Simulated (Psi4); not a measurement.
## SiH4O2 (charge +1): single-point calculation

The run: single-point calculation of SiH4O2 (Si(OH)2H2), charge +1, multiplicity 2. Method and program: TPSSh/aug-cc-pVDZ, UKS (Psi4 1.11).

The run did not end well. The geometry is that of the parent species in another charge or spin state. The geometry comes from this level: GFN2-xTB.

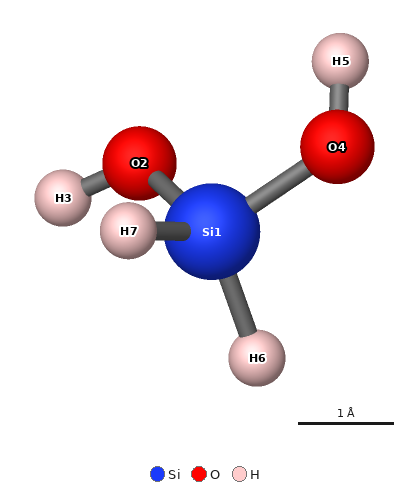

The input geometry (ball-and-stick view, seen at a tilt; atoms are numbered from 1 in the order of the input). Bond lengths as drawn: H–O 0.95 Å, H–Si 1.46 Å and O–Si 1.62 to 1.63 Å.

**Input file (run.py)**
```python
import psi4

psi4.set_memory(1600000000)
psi4.set_num_threads(1)
psi4.set_output_file('run.log', False)

with open('h4o2si.xyz') as f:
    atoms = ''.join(f.readlines()[2:])
mol = psi4.geometry('1 2\n' + atoms + 'symmetry c1\nno_reorient\nno_com')

psi4.set_options({
    'basis': 'aug-cc-pVDZ',
    'reference': 'uks',
    'puream': True,
    'e_convergence': 1e-09,
    'd_convergence': 1e-08,
    'scf_type': 'pk',
    'dft_radial_points': 99,
    'dft_spherical_points': 590,
    'maxiter': 200,
})

e_tot, wfn = psi4.energy('tpssh', molecule=mol, return_wfn=True)
print(f'tpssh energy: {e_tot:.10f} Eh')
```

**File h4o2si.xyz**
```
7
H4O2Si
Si    -0.252250     0.063680    -0.346570
O     -0.197710     0.044490     1.286260
H     -0.995730     0.127050     1.796570
O      1.284180    -0.072860    -0.831830
H      1.933660    -0.433900    -0.234220
H     -0.726770     1.342670    -0.855030
H     -1.045380    -1.071130    -0.815180
```

Run as:
```bash
python run.py
```

**What the program printed**
```
h
    h
    h

    -----------------------------------------------------------------------

    Memory:     1.5 GiB
    Threads:    1
                ecpint, einsums, f̶o̶r̶t̶e̶, gauxc, gcp, g̶d̶m̶a̶, geometric, g̶p̶u̶_̶d̶f̶c̶c̶,
                i̶n̶t̶e̶g̶r̶a̶t̶o̶r̶x̶x̶, i̶p̶i̶, libefp, m̶d̶i̶, m̶p̶2̶d̶, m̶r̶c̶c̶, ooo,
                o̶p̶e̶n̶f̶e̶r̶m̶i̶o̶n̶p̶s̶i̶4̶, pcmsolver, p̶s̶i̶4̶f̶o̶c̶k̶c̶i̶, p̶s̶i̶x̶a̶s̶,
                p̶y̶e̶i̶n̶s̶u̶m̶s̶, r̶e̶s̶p̶, s̶i̶m̶i̶n̶t̶, s̶n̶s̶m̶p̶2̶,
                v̶2̶r̶d̶m̶_̶c̶a̶s̶s̶c̶f̶

   => Loading Basis Set <=

    Name: AUG-CC-PVDZ
    Role: ORBITAL
    Keyword: BASIS

         ---------------------------------------------------------
                                   SCF
                              UKS Reference
                        1 Threads,   1525 MiB Core
         ---------------------------------------------------------

  ==> Geometry <==

    Molecular point group: c1
    Full point group: C1

    Geometry (in Angstrom), charge = 1, multiplicity = 2:

       Center              X                  Y                   Z               Mass
    ------------   -----------------  -----------------  -----------------  -----------------
         SI          -0.252250000000     0.063680000000    -0.346570000000    27.976926534650
         O           -0.197710000000     0.044490000000     1.286260000000    15.994914619570
         H           -0.995730000000     0.127050000000     1.796570000000     1.007825032230
         O            1.284180000000    -0.072860000000    -0.831830000000    15.994914619570
         H            1.933660000000    -0.433900000000    -0.234220000000     1.007825032230
         H           -0.726770000000     1.342670000000    -0.855030000000     1.007825032230
         H           -1.045380000000    -1.071130000000    -0.815180000000     1.007825032230

  Running in c1 symmetry.

  Rotational constants: A =      0.71741  B =      0.26407  C =      0.20796 [cm^-1]
  Rotational constants: A =  21507.48637  B =   7916.50502  C =   6234.51776 [MHz]
  Nuclear repulsion =  122.218765821461631

  Charge       = 1
  Multiplicity = 2
  Electrons    = 33
  Nalpha       = 17
  Nbeta        = 16

  ==> Algorithm <==

  SCF Algorithm Type is PK.
  DIIS enabled.
  MOM disabled.
  Fractional occupation disabled.
  Guess Type is SAD.
  Energy threshold   = 1.00e-09
  Density threshold  = 1.00e-08
  Integral threshold = 1.00e-12

  ==> Primary Basis <==

  Basis Set: AUG-CC-PVDZ
    Blend: AUG-CC-PVDZ
    Number of shells: 49
    Number of basis functions: 109
    Number of Cartesian functions: 115
    Spherical Harmonics?: true
    Max angular momentum: 2

  ==> DFT Potential <==

   => LibXC <=

    Version 7.1.2

   => Composite Functional: TPSSH <=

    TPSSh Hyb-GGA Exchange-Correlation Functional

    Deriv               =              1
    GGA                 =           TRUE
    Meta                =           TRUE

    Exchange Hybrid     =           TRUE
    MP2 Hybrid          =          FALSE

   => Exchange Functionals <=

    0.9000   Tao, Perdew, Staroverov & Scuseria

   => Exact (HF) Exchange <=

    0.1000               HF

   => Correlation Functionals <=

    1.0000   Tao, Perdew, Staroverov & Scuseria

   => LibXC Density Thresholds  <==

    XC_HYB_MGGA_XC_TPSSH:  1.00E-15

   => Molecular Quadrature <=

    Radial Scheme          =       TREUTLER
    Pruning Scheme         =           NONE
    Nuclear Scheme         =       TREUTLER

    Blocking Scheme        =         OCTREE
    BS radius alpha        =              1
    Pruning alpha          =              1
    Radial Points          =             99
    Spherical Points       =            590
    Total Points           =         393931
    Total Blocks           =           2859
    Max Points             =            256
    Max Functions          =            109
    Weights Tolerance      =       1.00E-15

  ==> Integral Setup <==

  Using in-core PK algorithm.
   Calculation information:
      Number of atoms:                   7
      Number of AO shells:              49
      Number of primitives:            131
      Number of atomic orbitals:       115
      Number of basis functions:       109

      Integral cutoff                 1.00e-12
      Number of threads:                 1

  Performing in-core PK
  Using 35946020 doubles for integral storage.
  We computed 750422 shell quartets total.
  Whereas there are 750925 unique shell quartets.

  ==> DiskJK: Disk-Based J/K Matrices <==

    J tasked:                  Yes
    K tasked:                  Yes
    wK tasked:                  No
    Memory [MiB]:             1076
    Schwarz Cutoff:          1E-12

  Cached 2.2% of DFT collocation blocks in 0.062 [GiB].

  Minimum eigenvalue in the overlap matrix is 4.4883523666E-04.
  Reciprocal condition number of the overlap matrix is 4.9936468939E-05.
    Using symmetric orthogonalization.

  ==> Pre-Iterations <==

  SCF Guess: Superposition of Atomic Densities via on-the-fly atomic UHF (no occupation information).

   -------------------------
    Irrep   Nso     Nmo
   -------------------------
     A        109     109
   -------------------------
    Total     109     109
   -------------------------

  ==> Iterations <==

                        Total Energy        Delta E     RMS |[F,P]|

   @UKS iter SAD:  -441.94260417194766   -4.41943e+02   0.00000e+00
   @UKS iter   1:  -441.74191283020764    2.00691e-01   8.40854e-03 DIIS/ADIIS
   @UKS iter   2:  -440.46790623497589    1.27401e+00   1.71434e-02 DIIS/ADIIS
   @UKS iter   3:  -442.04463055870099   -1.57672e+00   1.78290e-03 DIIS/ADIIS
   @UKS iter   4:  -441.93543204196089    1.09199e-01   4.72298e-03 DIIS/ADIIS
   @UKS iter   5:  -442.06437098463863   -1.28939e-01   3.17701e-04 DIIS/ADIIS
   @UKS iter   6:  -442.06504687462257   -6.75890e-04   8.85523e-05 DIIS
   @UKS iter   7:  -442.06509533001213   -4.84554e-05   2.19176e-05 DIIS
   @UKS iter   8:  -442.06509903156655   -3.70155e-06   9.02822e-06 DIIS
   @UKS iter   9:  -442.06509968243864   -6.50872e-07   2.25770e-06 DIIS
   @UKS iter  10:  -442.06509972391683   -4.14782e-08   1.10702e-06 DIIS
   @UKS iter  11:  -442.06509973521872   -1.13019e-08   2.69132e-07 DIIS
   @UKS iter  12:  -442.06509973648133   -1.26261e-09   1.09965e-07 DIIS
   @UKS iter  13:  -442.06509973666982   -1.88493e-10   5.17062e-08 DIIS
   @UKS iter  14:  -442.06509973669199   -2.21689e-11   1.26040e-08 DIIS
```

**What the run reported**

| quantity | value |
| --- | --- |
| outcome | stopped at the time limit |
| hardware | 1 thread of Intel Xeon @ 2.90GHz (Ice Lake), 16 GiB of memory available, shared host |
| wall time | 3.1 min |
| peak memory | 0.65 GiB |

**What went wrong**

The run was cut off by its time limit, so the output is incomplete.
